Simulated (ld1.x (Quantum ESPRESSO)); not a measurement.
# Pseudopotential generation for bismuth: PAW, PBE

Do these settings give a usable potential? It is generated, then checked for transferability, scattering, ghosts and hardness.

Method: ld1.x (Quantum ESPRESSO) 7.5, PBE, scalar-relativistic.

## Step 1: Settings

The settings as typed:

```
element                 : bismuth (Bi, Z = 83)
type                    : PAW
frozen core             : [Kr] 4d10 4f14 5s2
valence charge          : 21
reference configuration : 5p6 5d10 6s2 6p3
partial waves           : 6s (bound): rcut 1.75, rcutus 2.05 bohr; 6s channel at -0.1 Ry: rcut 1.75, rcutus 2.05 bohr; 5p (bound): rcut 1.25, rcutus 1.50 bohr; 6p (bound): rcut 1.25, rcutus 1.50 bohr; 5d (bound): rcut 1.40, rcutus 1.55 bohr; 5d channel at 0.85 Ry: rcut 1.40, rcutus 1.55 bohr
local potential         : all-electron potential smoothed inside 1.30 bohr (lloc = -2)
core correction         : Bessel-smoothed model core inside 1.20 bohr
augmentation charge     : PSQ, radius 1.15 bohr
```

The nodes and maxima of the atom's own shells, from an earlier all-electron run, set the scale for the radii.

All-electron outer shells of the reference configuration (PBE, scalar-relativistic, ld1.x):

```tsv
shell	level (eV)	outermost node (bohr)	outermost maximum (bohr)
5s	-157.79	0.44	0.77
4f	-152.59	–	0.34
5p	-95.86	0.48	0.86
5d	-27.08	0.51	1.03
6s	-14.48	0.98	1.88
6p	-4.57	1.14	2.44
```

## Step 2: Generation

The input, Bi.in:

```
 &input
   title='Bi', zed=83., rel=1, dft='PBE', iswitch=3,
   config='[Xe] 4f14 5d10 6s2 6p3',
   nld=3, rlderiv=2.25, eminld=-9.0, emaxld=5.0, deld=0.04
 /
 &inputp
   pseudotype=3, lpaw=.true., tm=.true., lloc=-2, rcloc=1.30,
   nlcc=.true., new_core_ps=.true., rcore=1.20,
   which_augfun='PSQ', rmatch_augfun=1.15,
   file_pseudopw='Bi.UPF', file_wfcaegen='ae.wfc', file_wfcncgen='nc.wfc', file_beta='beta', file_chi='chi', file_wfcusgen='us.wfc'
 /
6
6S  1  0   2.00   0.00  1.75  2.05  0.0
6S  1  0   0.00  -0.10  1.75  2.05  0.0
5P  2  1   6.00   0.00  1.25  1.50  0.0
6P  3  1   3.00   0.00  1.25  1.50  0.0
5D  3  2  10.00   0.00  1.40  1.55  0.0
5D  3  2   0.00   0.85  1.40  1.55  0.0
 &test
   configts(1)='5p6 5d10 6s2 6p3'
 /
```

On the command line:

```console
$ ld1.x < Bi.in > Bi.out
```

Output in Bi.out (without the banner and most projector matrices):

```text
     Program LD1 v.7.5
     --------------------------- All-electron run ----------------------------

     Bi
     scalar relativistic calculation

     atomic number is 83.00
     dft =PBE   lsd =0 sic =0 latt =0  beta=0.20 tr2=1.0E-14
     Exchange-correlation= PBE
                           (   1   4   3   4   0   0   0)
     mesh =1283 r(mesh) = 100.09897 a.u. xmin = -7.00 dx = 0.01250
     1 Ry =  13.60569312 eV, c = 137.03599908

     n l     nl                  e(Ry)          e(Ha)          e(eV)
     1 0     1S 1( 2.00)     -6665.5073     -3332.7537    -90688.8472
     2 0     2S 1( 2.00)     -1197.5885      -598.7943    -16294.0217
     2 1     2P 1( 6.00)     -1024.1629      -512.0815    -13934.4465
     3 0     3S 1( 2.00)      -289.0843      -144.5421     -3933.1922
     3 1     3P 1( 6.00)      -239.5522      -119.7761     -3259.2741
     4 0     4S 1( 2.00)       -66.3549       -33.1775      -902.8047
     4 1     4P 1( 6.00)       -50.1307       -25.0653      -682.0624
     3 2     3D 1(10.00)      -189.8837       -94.9419     -2583.5000
     5 0     5S 1( 2.00)       -11.5973        -5.7987      -157.7897
     5 1     5P 1( 6.00)        -7.0454        -3.5227       -95.8579
     4 2     4D 1(10.00)       -31.6089       -15.8044      -430.0605
     4 3     4F 1(14.00)       -11.2154        -5.6077      -152.5933
     5 2     5D 1(10.00)        -1.9905        -0.9953       -27.0822
     6 0     6S 1( 2.00)        -1.0640        -0.5320       -14.4766
     6 1     6P 1( 3.00)        -0.3359        -0.1680        -4.5707

     final scf error:  3.7E-15 reached in  29 iterations

     Etot =  -43061.551493 Ry,  -21530.775746 Ha, -585882.255012 eV

     Ekin =   48864.622193 Ry,   24432.311096 Ha,  664837.054127 eV
     Encl = -107661.855134 Ry,  -53830.927567 Ha,-1464814.162009 eV
     Eh   =   16524.784288 Ry,    8262.392144 Ha,  224831.143949 eV
     Exc  =    -789.102840 Ry,    -394.551420 Ha,  -10736.291080 eV

     normalization and overlap integrals

     s(1S/1S) =  1.000000  <r> =   0.0158  <r2> =    0.0003  r(max) =   0.0096
     s(2S/2S) =  1.000000  <r> =   0.0665  <r2> =    0.0052  r(max) =   0.0561
     s(2P/2P) =  1.000000  <r> =   0.0605  <r2> =    0.0045  r(max) =   0.0471
     s(3S/3S) =  1.000000  <r> =   0.1716  <r2> =    0.0337  r(max) =   0.1582
     s(3P/3P) =  1.000000  <r> =   0.1737  <r2> =    0.0350  r(max) =   0.1582
     s(4S/4S) =  1.000000  <r> =   0.3770  <r2> =    0.1603  r(max) =   0.3565
     s(4P/4P) =  1.000000  <r> =   0.4026  <r2> =    0.1841  r(max) =   0.3748
     s(3D/3D) =  1.000000  <r> =   0.1575  <r2> =    0.0290  r(max) =   0.1295
     s(5S/5S) =  1.000000  <r> =   0.8309  <r2> =    0.7730  r(max) =   0.7739
     s(5P/5P) =  1.000000  <r> =   0.9481  <r2> =    1.0130  r(max) =   0.8553
     s(4D/4D) =  1.000000  <r> =   0.4225  <r2> =    0.2059  r(max) =   0.3795
     s(4F/4F) =  1.000000  <r> =   0.4410  <r2> =    0.2322  r(max) =   0.3434
     s(5D/5D) =  1.000000  <r> =   1.2346  <r2> =    1.7660  r(max) =   1.0316
     s(6S/6S) =  1.000000  <r> =   2.1725  <r2> =    5.3476  r(max) =   1.8798
     s(6P/6P) =  1.000000  <r> =   3.0603  <r2> =   10.8777  r(max) =   2.4441

     ------------------------ End of All-electron run ------------------------

     --------------------- Generating PAW atomic setup --------------------

      Generating local potential from pseudized AE potential:
      Matching radius rcloc =   1.3000
      Enforcing V''(0)=0 (lloc=-2)

      Local pseudo, rcloc= 1.292 Estimated cut-off energy=    19.17 Ry

      Computing core charge for nlcc:

       r > 1.21 : true rho core
      Core charge pseudized with two Bessel functions
      Integrated core pseudo-charge :   5.75
      Wfc-us  6S rcutus= 2.026  Estimated cut-off energy=    11.21 Ry
      Wfc-us  6S rcutus= 2.026  Estimated cut-off energy=    12.84 Ry
      Wfc-us  5P rcutus= 1.501  Estimated cut-off energy=    38.47 Ry
      Wfc-us  6P rcutus= 1.501  Estimated cut-off energy=    70.97 Ry
      Wfc-us  5D rcutus= 1.539  Estimated cut-off energy=    49.68 Ry
      Wfc-us  5D rcutus= 1.539  Estimated cut-off energy=    72.59 Ry

     Required augmentation: PSQ   radius:    1.150000

     Q pseudized with Bessel functions
     Expected ecutrho=     386.2387 due to l1=  2   l2=  2

     Estimated PAW energy =-1086.629492 Ryd

     The PAW screened D coefficients
     3.23408     2.63747     0.00000     0.00000     0.00000     0.00000
     2.63747     2.15447     0.00000     0.00000     0.00000     0.00000
     0.00000     0.00000    -0.65442     1.24602     0.00000     0.00000
     0.00000     0.00000     1.24602     0.18193     0.00000     0.00000
     0.00000     0.00000     0.00000     0.00000    -0.67341    -0.38708
     0.00000     0.00000     0.00000     0.00000    -0.38708    -0.33994

     The PAW descreened D coefficients (US)
     1.83884     1.45132     0.00000     0.00000     0.00000     0.00000
     1.45132     1.14926     0.00000     0.00000     0.00000     0.00000
     0.00000     0.00000    -0.99626    -2.02831     0.00000     0.00000
     0.00000     0.00000    -2.02831     1.54941     0.00000     0.00000
     0.00000     0.00000     0.00000     0.00000     0.01972     0.12405
     0.00000     0.00000     0.00000     0.00000     0.12405    -0.36298

     ------------------- End of pseudopotential generation -------------------

     [... the all-electron block is printed once more ...]


     Computing logarithmic derivative in   2.25337
     Computing logarithmic derivative in   2.25337
     Computing the partial wave expansion
     R is outside the sphere for l=    0 j= 0.00
     R is outside the sphere for l=    0 j= 0.00
     R is outside the sphere for l=    1 j= 0.00
     R is outside the sphere for l=    1 j= 0.00
     R is outside the sphere for l=    2 j= 0.00
     R is outside the sphere for l=    2 j= 0.00

     ---------------------- Testing the pseudopotential ----------------------

     Bi
     scalar relativistic calculation

     atomic number is 83.00   valence charge is 21.00
     dft = SLA  PW   PBX  PBC   lsd =0 sic =0 latt =0  beta=0.20 tr2=1.0E-14
     mesh =1283 r(mesh) = 100.09897 xmin = -7.00 dx = 0.01250

     n l     nl             e AE (Ry)        e PS (Ry)    De AE-PS (Ry)
     2 1     5P   1( 6.00)       -7.04542       -7.04543        0.00001
     3 2     5D   1(10.00)       -1.99050       -1.99055        0.00005
     1 0     6S   1( 2.00)       -1.06401       -1.06407        0.00005
     3 1     6P   1( 3.00)       -0.33594       -0.33590       -0.00004

     eps = 6.1E-15  iter =  9

     Etot =  -43061.551493 Ry,  -21530.775746 Ha, -585882.255012 eV
     Etotps = -1086.629533 Ry,    -543.314766 Ha,  -14784.347963 eV

     Ekin =     567.572256 Ry,     283.786128 Ha,    7722.213944 eV
     Encl =   -1147.395732 Ry,    -573.697866 Ha,  -15611.114214 eV
     Ehrt =     282.296934 Ry,     141.148467 Ha,    3840.845454 eV
     Ecxc =    -789.102992 Ry,    -394.551496 Ha,  -10736.293147 eV
     (Ecc =     -10.543675 Ry,      -5.271838 Ha,    -143.454009 eV)

     ---------------------- End of pseudopotential test ----------------------
```

Wall time 1.4 s (1 thread, shared host). This counts the later configuration tests of the new file too.

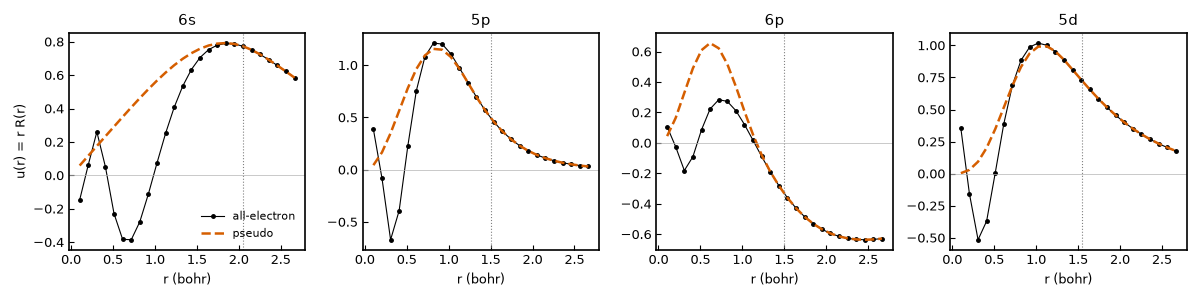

Bound waves of the atom and their pseudo partners (6s, 5p, 6p, 5d), with the matching radii dotted. The curves join 26 sampled radii, too few to resolve the innermost nodes.

## Step 3: Transferability test

The input, Bi.test.in:

```
 &input
   title='Bi', zed=83., rel=1, dft='PBE', iswitch=2,
   config='[Xe] 4f14 5d10 6s2 6p3'
 /
 &test
   file_pseudo='Bi.UPF', nconf=8,
   configts(1)='5p6 5d10 6s2 6p3',
   configts(2)='5p6 5d10 6s2 6p2',
   configts(3)='5p6 5d10 6s2 6p1',
   configts(4)='5p6 5d10 6s2 6p0',
   configts(5)='5p6 5d10 6s1 6p3',
   configts(6)='5p6 5d10 6s1 6p0',
   configts(7)='5p6 5d9 6s2 6p3',
   configts(8)='5p6 5d10 6s2 6p3.3'
 /
```

On the command line:

```console
$ ld1.x < Bi.test.in > Bi.test.out
```

Bi.test.out, the pseudopotential blocks, shortened:

```text
     ---------------------- Testing the pseudopotential ----------------------

     Bi
     scalar relativistic calculation

     atomic number is 83.00   valence charge is 21.00
     dft =SLA  PW   PBX  PBC   lsd =0 sic =0 latt =0  beta=0.20 tr2=1.0E-14
     mesh =1283 r(mesh) = 100.09897 xmin = -7.00 dx = 0.01250

     n l     nl             e AE (Ry)        e PS (Ry)    De AE-PS (Ry)
     2 1     5P   1( 6.00)       -7.04542       -7.04543        0.00001
     3 2     5D   1(10.00)       -1.99050       -1.99055        0.00005
     1 0     6S   1( 2.00)       -1.06401       -1.06407        0.00005
     3 1     6P   1( 3.00)       -0.33594       -0.33590       -0.00004

     eps = 6.1E-15  iter =  9

     Etot =  -43061.551493 Ry,  -21530.775746 Ha, -585882.255013 eV
     Etotps = -1086.629533 Ry,    -543.314766 Ha,  -14784.347963 eV

     Ekin =     567.572256 Ry,     283.786128 Ha,    7722.213944 eV
     Encl =   -1147.395732 Ry,    -573.697866 Ha,  -15611.114214 eV
     Ehrt =     282.296934 Ry,     141.148467 Ha,    3840.845454 eV
     Ecxc =    -789.102992 Ry,    -394.551496 Ha,  -10736.293147 eV
     (Ecc =     -10.543675 Ry,      -5.271838 Ha,    -143.454009 eV)

     ---------------------- End of pseudopotential test ----------------------

     ---------------------- Testing the pseudopotential ----------------------

     Bi
     [...]
     n l     nl             e AE (Ry)        e PS (Ry)    De AE-PS (Ry)
     2 1     5P   1( 6.00)       -7.64384       -7.63952       -0.00433
     3 2     5D   1(10.00)       -2.58649       -2.58211       -0.00438
     1 0     6S   1( 2.00)       -1.62502       -1.62182       -0.00321
     3 1     6P   1( 2.00)       -0.84073       -0.84306        0.00232

     eps = 6.3E-16  iter = 16

     Etot =  -43060.969920 Ry,  -21530.484960 Ha, -585874.342311 eV
     Etotps = -1086.046887 Ry,    -543.023444 Ha,  -14776.420665 eV
     dEtot_ae =       0.581573 Ry
     dEtot_ps =       0.582646 Ry,   Delta E=      -0.001073 Ry

     [...]
     ---------------------- End of pseudopotential test ----------------------
```

6 tests gave no usable energy difference (5p6 5d10 6s2 6p1; 5p6 5d10 6s2 6p0; 5p6 5d10 6s1 6p3; 5p6 5d10 6s1 6p0; others); the test run stopped with "negative rho".

Excitation and ionisation energies from 5p6 5d10 6s2 6p3, with the error of the potential.

```tsv
valence configuration	charge	ΔE all-electron (eV)	error AE − PS (meV)
5p6 5d10 6s2 6p2	+1	7.913	-15
```

## Step 4: Scattering by logarithmic derivatives

Taken from the files of the generation run. The phase is arctan(r·u′/u) with u = r·R, unwrapped, with energies in Ry. A pole is an energy at which the radial function vanishes at the test radius. The pseudo phase is shifted by a multiple of π to meet the all-electron one at the reference energy. Levels narrower than the energy grid can be missing from the poles. Where the grid stepped over a known ghost or core level, its pole and its step of π were put in at the level's energy. Left out: p, where the overlap operator is not positive , so their phases aren't trusted. The last column is the largest difference on the grid between −1 and +1 Ry.

| channel | radius (bohr) | reference (Ry) | poles AE | poles PS | window around the reference with phases within 0.05 rad (Ry) | largest difference near zero (rad) |
| --- | --- | --- | --- | --- | --- | --- |
| s | 2.25 | -1.06 | 1.36 | -3.02, 1.36 | above -3.0 | 0.000 |
| d | 2.25 | -1.99 | -1.69 | -1.69 | the whole range | 0.000 |

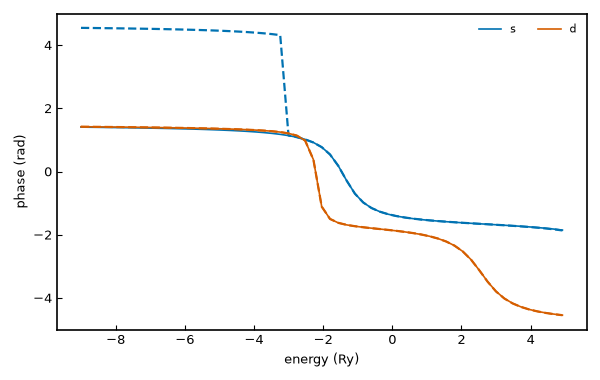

All-electron (solid) and pseudo (dashed) phases against energy.

## Step 5: Cutoff and ghost test in a Bessel basis

This step uses the generator's waves and projectors in a separate script. Basis: spherical Bessel functions vanishing at 20 bohr, q² up to the cutoff; potential fixed at the reference.

No cutoffs are read. The overlap operator is not positive in p (lowest eigenvalue -0.001), so the test is not defined there. Ghost test: ghost state, bound below the all-electron valence or empty levels of the same l: s at -41.1 eV (p not tested).

## Step 6: Summary of results

| quantity | value |
| --- | --- |
| cutoffs | not determined |
| bound ghosts | s at -41.09 eV |
| largest test error (AE − PS) | -15 meV, for 5p6 5d10 6s2 6p2 (6 tests unsolved) |
| largest phase difference near zero energy, channels read | 0.000 rad |
| lowest eigenvalue of the overlap (Bessel basis) | -0.001 (p) |
| density cutoff estimated by the generator | 386 Ry |

**Reading.** It has a bound ghost (s), a state that the atom doesn't have, and that rules the file out. The overlap operator is not positive definite in p, so a plane-wave run would break down once the basis is large enough. By total energies transferability is good where solved: the largest error is 15 meV on 7.9 eV, for 5p6 5d10 6s2 6p2. Atomic tests can pass in spite of a ghost, since they solve only for the levels asked. The test run broke off, so later configurations gave nothing; the verdict rests on few tests. No cutoffs are read. Near zero energy the phases of the channels with partial waves that could be evaluated agree within 0.001 rad. The pseudo curves have a pole with no partner nearby in the atom's: s at -3.02 Ry.
